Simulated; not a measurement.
# KAs6: what a guessed cell relaxes into

The task: take a trial cell of KAs6 to zero force and stress.

Computed with an electronic-structure code (DFT PBE, scalar-relativistic, plane waves, PAW, unless a step's input says otherwise).

## Step 1: The system as given

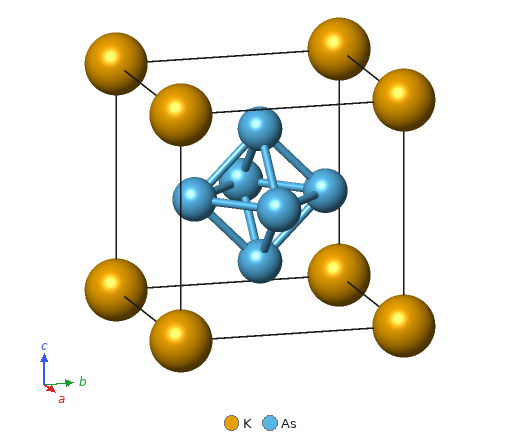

The starting structure, seen slightly off an axis (potassium amber, arsenic blue). Atoms on the faces are drawn again on the opposite ones.

As a file:

```cif
data_structure
_symmetry_space_group_name_H-M 'Pm-3m'
_symmetry_Int_Tables_number 221
_cell_length_a 5.5112
_cell_length_b 5.5112
_cell_length_c 5.5112
_cell_angle_alpha 90.000
_cell_angle_beta 90.000
_cell_angle_gamma 90.000
_cell_volume 167.39
loop_
_atom_site_label
_atom_site_type_symbol
_atom_site_symmetry_multiplicity
_atom_site_Wyckoff_symbol
_atom_site_fract_x
_atom_site_fract_y
_atom_site_fract_z
_atom_site_occupancy
K1 K 1 a 0.00000 0.00000 0.00000 1
As1 As 6 f 0.20700 0.50000 0.50000 1
```

The cell is invented: species swapped into a database cell of BaB6 (Pm-3m, No. 221), with K on the Ba sites and As on the B sites. Lengths come from tabulated atomic sizes and are only a guess.

## Step 2: Probe: one point on a coarse mesh

Contents of input.yaml:

```yaml
crystal:
  lattice:
    - [5.51117935, 0.0, 0.0]
    - [0.0, 5.51117935, 0.0]
    - [0.0, 0.0, 5.51117935]
  atoms:
    - { symbol: K, position: [0.0, 0.0, 0.0] }
    - { symbol: As, position: [0.207, 0.5, 0.5] }
    - { symbol: As, position: [0.5, 0.207, 0.5] }
    - { symbol: As, position: [0.793, 0.5, 0.5] }
    - { symbol: As, position: [0.5, 0.793, 0.5] }
    - { symbol: As, position: [0.5, 0.5, 0.207] }
    - { symbol: As, position: [0.5, 0.5, 0.793] }
basis:
  ecutwfc: 420
kpoints:
  mp_grid: { grid: [4, 4, 4] }
hamiltonian:
  xc: pbe
scf:
  occupations: { method: gaussian, width: 0.1 }
  lower_state_search: "off"
output:
  forces: true
  stress: true
  eigenvalues: true
```

The run is started by

```sh
$ dft run input.yaml --threads 1 --pin off --max-ram 2048MiB --backend cpu --events-out ev --progress --plain --runs-dir out
```

Standard output (excerpt; [...] marks lines left out):

```text
Warning: RAYON_NUM_THREADS=1 ignored (pool sized by the plan → 1); use --threads N
[...]
Pseudopotentials: kind: paw
Pseudopotential: K, paw, valence charge 9, recommended cutoff 420 eV (normal), K.paw
Pseudopotential: As, paw, valence charge 15, recommended cutoff 420 eV (normal), As.paw
Functional definition: PBE
[...]
Crystal: 7 atoms, lattice volume = 167.392 Å³
Basis set: ecut = 420 eV, 3239 PW (Γ), exchange–correlation on 80×80×80 points (8 copies of the dense FFT grid, shifted against one another)
Bands: 60, of which v1, the nominal top of the filled ones, is band 50 counted from 1 (49 counted from 0)
Symmetry: 48 space group operations
Space group: Pm-3m (ITA 221), of the structure as read, at distance tolerance 5.5e-5 Å
[...]
Free energy (F): -30662.376624 eV
[...]
E sigma→0 (E₀):  -30662.362247 eV
Entropy (-TS):   -0.028753 eV (-4.108 meV/atom)
Fermi energy:    9.478795 eV
[...]
--- Forces (eV/Å), atoms counted from 1 ---
  atom   1  K     -0.00000000    -0.00000000     0.00000000
  atom   2  As    -7.73971808    -0.00000000     0.00000000
  atom   3  As     0.00000000    -7.73971808     0.00000000
  atom   4  As     7.73971808     0.00000000     0.00000000
  atom   5  As    -0.00000000     7.73971808     0.00000000
  atom   6  As     0.00000000     0.00000000    -7.73971808
  atom   7  As     0.00000000     0.00000000     7.73971808
[...]
--- Stress (GPa, compression-positive) ---
       40.799822       0.000000      -0.000000
       -0.000000      40.799822       0.000000
        0.000000       0.000000      40.799822
  P = ⅓ Tr σ = 40.7998 GPa (407.998 kbar)
--- Band table (eV; the first three rows and the last of 10) ---
[...]
```

Run time: 5.5 s. Hardware: 1 thread of Arm Neoverse V2, shared host; peak memory 0.41 GiB.

Read-out: pressure 40.8 GPa, largest force 7.74 eV/Å, gap on this mesh none (metal). A cheap, loose relaxation comes first.

[end of part 1 of 4]
